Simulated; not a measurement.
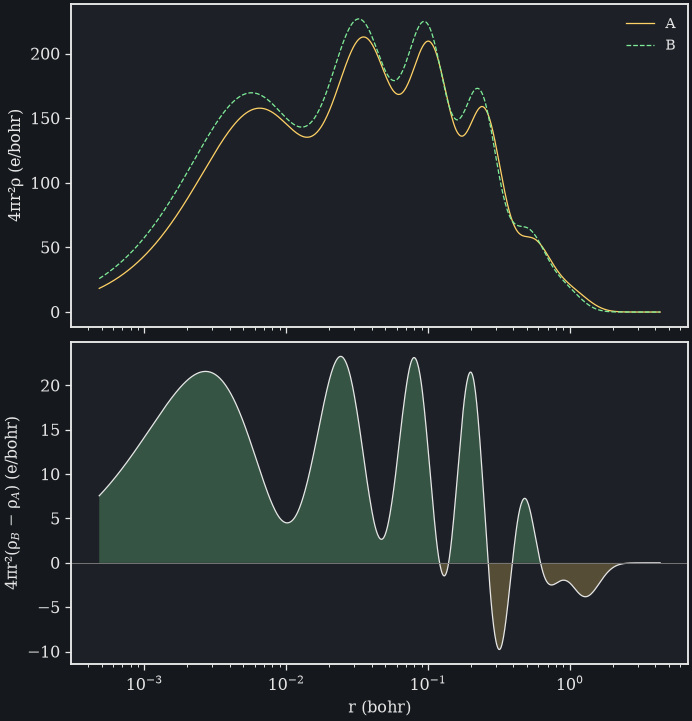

Two nuclei with the same 92 electrons, [Rn] 5f6 (high spin), were computed: Mt¹⁷⁺; Rf¹²⁺. Computed with the in-house radial solver: scalar-relativistic Kohn-Sham, SCAN, spin-polarised, spherical densities, finite nucleus.

The plot shows both radial densities and the radial density of run B less that of run A; on the logarithmic r axis, areas aren't charges.

Q: Assign A and B and describe the change of the density.

Answer: A is Rf¹²⁺; B is Mt¹⁷⁺. B holds 4.2 electrons more than A where the difference is positive (most at r = 0.024 bohr) and 4.2 electrons fewer where it is negative (most at r = 0.32 bohr), with no net change. The larger nuclear charge draws every shell in.

Cost: of two timed runs behind this, the shorter took 0.32 s of wall time and the longer 0.33 s, on one thread (processor not recorded).
